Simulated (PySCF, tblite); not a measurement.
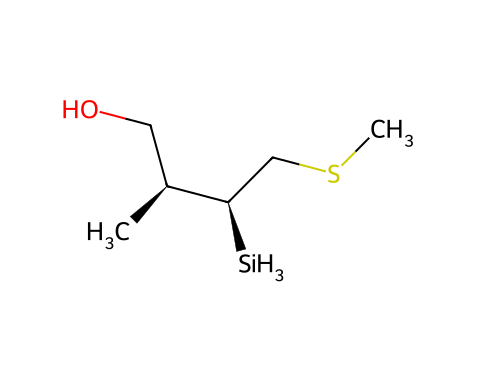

2D structure.

**Write the SMILES.**

CSC[C@@H]([SiH3])[C@@H](C)CO

**Give the formula, hydrogens included.**

C6H16OSSi.

**An optimisation with GFN2-xTB gave a structure of which point group?**

C1.

More results for the same structure follow; atom numbers are the same in all pictures, views and colours differ. The computed structure is the end point of a GFN2-xTB optimisation. A GFN2-xTB frequency run at this geometry shows a minimum.

**Dipole moment**

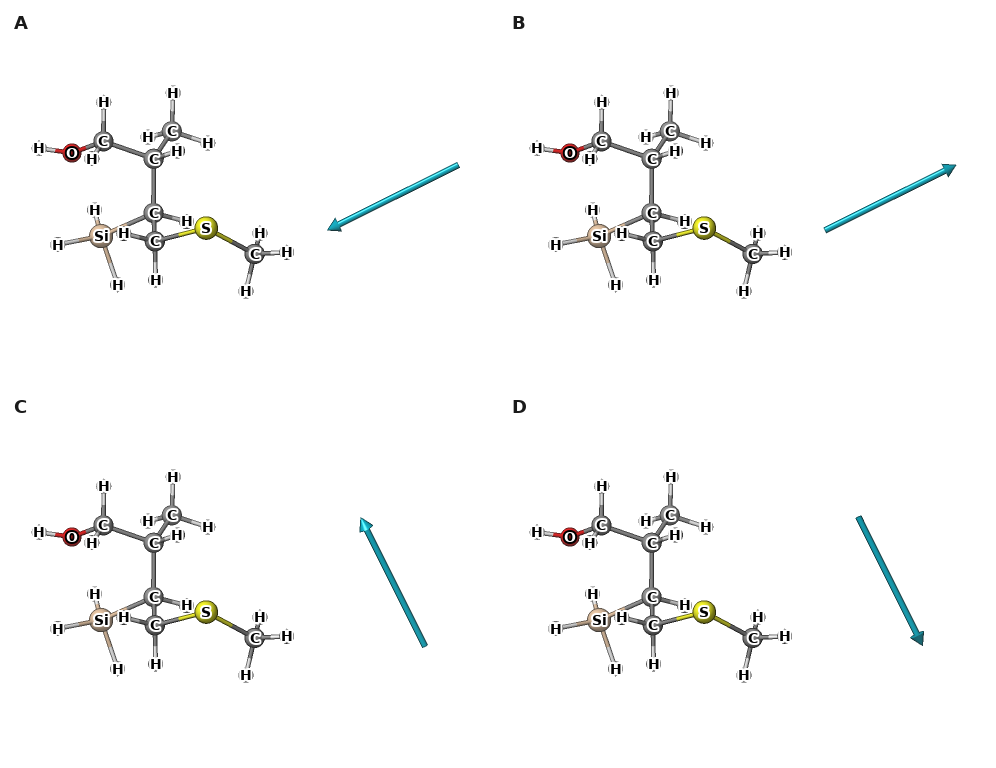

The same molecule four times, each with an arrow. A GFN2-xTB frequency run at this geometry shows a minimum. Properties computed with PBE0/pcSseg-1, gas phase (PySCF 2.14.0).

**Which arrow points along the dipole moment, from the negative to the positive end?**

C. The dipole moment is 1.39 D.

**Charges**

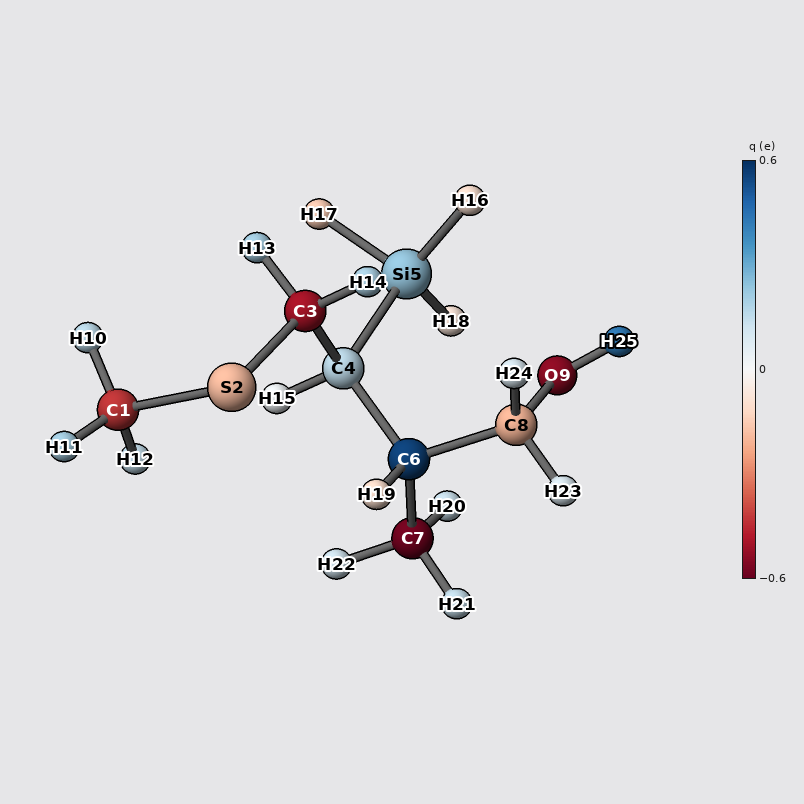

Atoms are coloured by their ESP-fitted charges. A GFN2-xTB frequency run at this geometry shows a minimum. Method: PBE0/pcSseg-1, gas phase (PySCF 2.14.0).

**Which atom carries the highest charge (most positive or least negative)?**

C6 (0.55 e).

**And the lowest?**

C7 (−0.57 e).

List the ESP-fitted charges.

```csv
atom,value (e)
C1,−0.43
S2,−0.18
C3,−0.49
C4,0.15
Si5,0.23
C6,0.55
C7,−0.57
C8,−0.20
O9,−0.53
H10,0.16
H11,0.20
H12,0.14
H13,0.20
H14,0.18
H15,0.02
H16,−0.09
H17,−0.15
H18,−0.07
H19,−0.10
H20,0.13
H21,0.14
H22,0.12
H23,0.09
H24,0.09
H25,0.42
```

**NMR shielding**

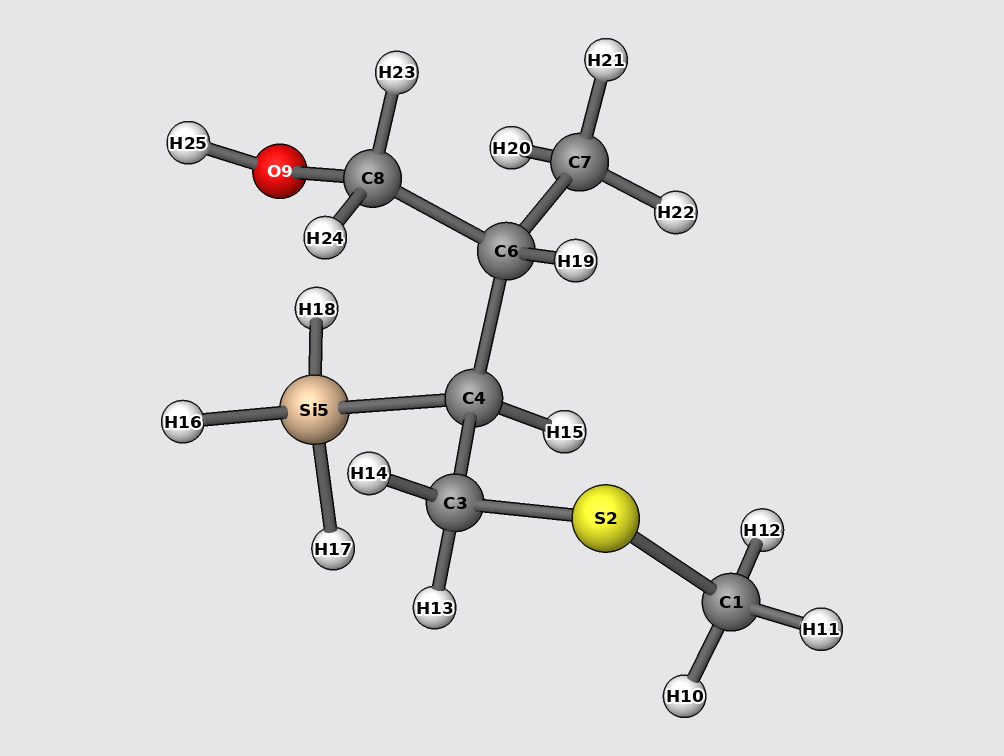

The questions are on isotropic NMR shieldings of the H atoms. A GFN2-xTB frequency run at this geometry shows a minimum. Properties computed with GIAO PBE0/pcSseg-1 NMR shielding, non-relativistic, gas phase (PySCF 2.14.0).

Give the isotropic NMR shieldings of the H atoms atom by atom.

```csv
atom,σ (ppm)
H10,29.97
H11,29.85
H12,29.29
H13,28.93
H14,29.26
H15,30.86
H16,28.13
H17,28.10
H18,27.29
H19,28.79
H20,29.79
H21,30.68
H22,30.98
H23,27.96
H24,27.84
H25,31.17
```

**Bond orders**

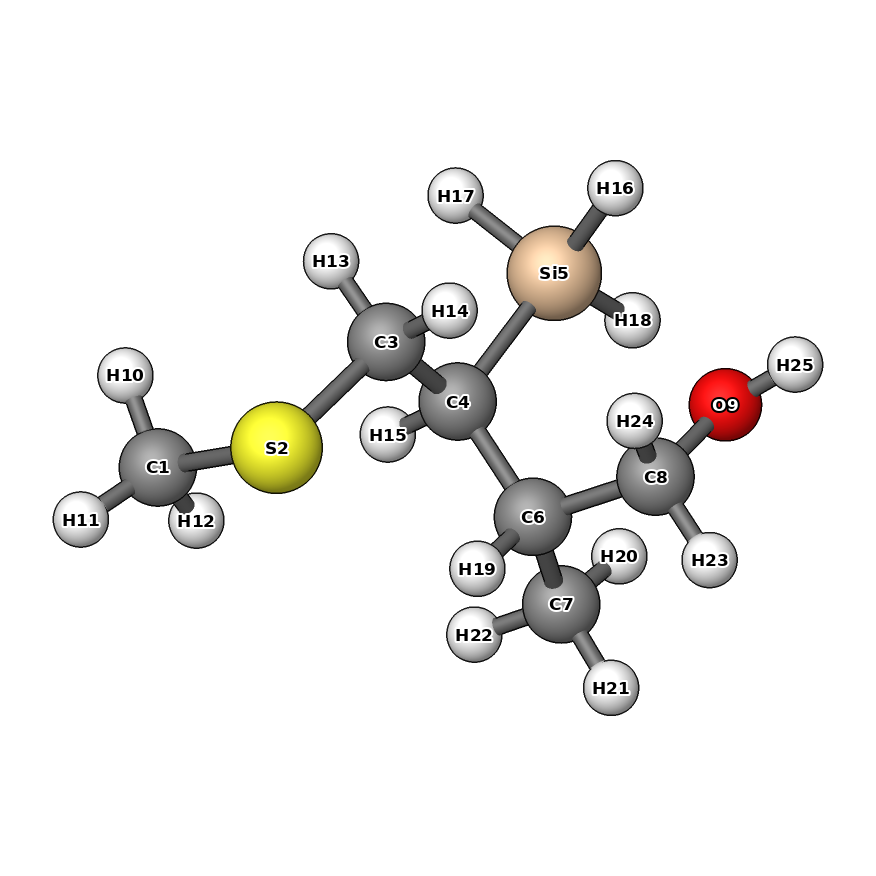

The thickness of each stick grows with its Mayer bond order. A GFN2-xTB frequency run at this geometry shows a minimum. Computed with PBE0/pcSseg-1 (PySCF 2.14.0).

List the Mayer bond orders of C1–S2, S2–C3, C3–C4, C4–Si5, C4–C6, C6–C7, C6–C8, C8–O9 (bonds between heavy atoms, one of each equivalent set).

```csv
bond,Mayer order,length (Å)
C1–S2,0.99,1.814
S2–C3,1.01,1.832
C3–C4,1.00,1.518
C4–Si5,0.86,1.917
C4–C6,0.98,1.529
C6–C7,1.04,1.526
C6–C8,1.02,1.527
C8–O9,0.92,1.412
```

The geometry is semi-empirical. Around Si such bond lengths and angles can be off by a tenth of an ångström or more and by several degrees, and values that hang on the shape move with them.

Wall time with 25 atoms in the input: PBE0/pcSseg-1 NMR shielding in PySCF, 65 s, on one thread of Arm Neoverse V1. The hosts were shared with other jobs.
